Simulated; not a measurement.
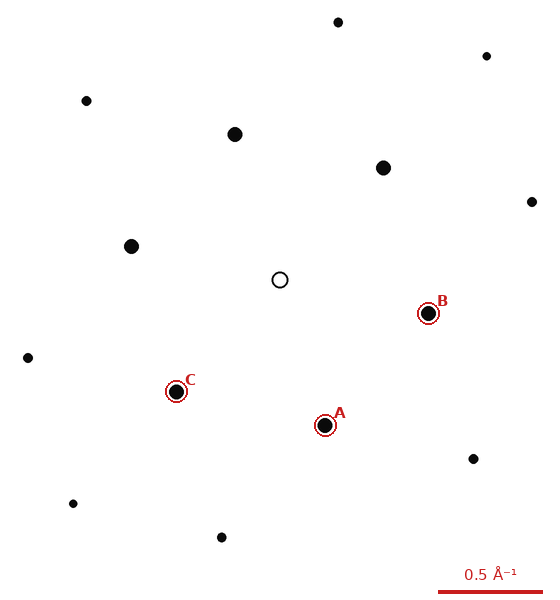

Simulated selected-area electron diffraction pattern (100 kV, kinematic approximation, thin crystal, B = 0.3 Å² for all atoms). The zone axis points towards the electron source and the pattern is seen from the source side.

Tc, space group Fm-3m (No. 225), a = 3.85 Å. Structure: the input geometry of an electronic-structure calculation (not necessarily at equilibrium); the starting structure was generated, so it need not be a known form of this composition.

Spot A is indexed -2 2 0 and spot B -2 0 2.

### Index the other marked spot.

C = A − B = 0 2 -2 (d = 1.362 Å).

### Give [uvw].

The cross product of A and B is parallel to [111]; every spot obeys hu + kv + lw = 0.

Cost: the PBE single point behind this took 0.24 s on 4 threads (processor not recorded). The program was a development build.
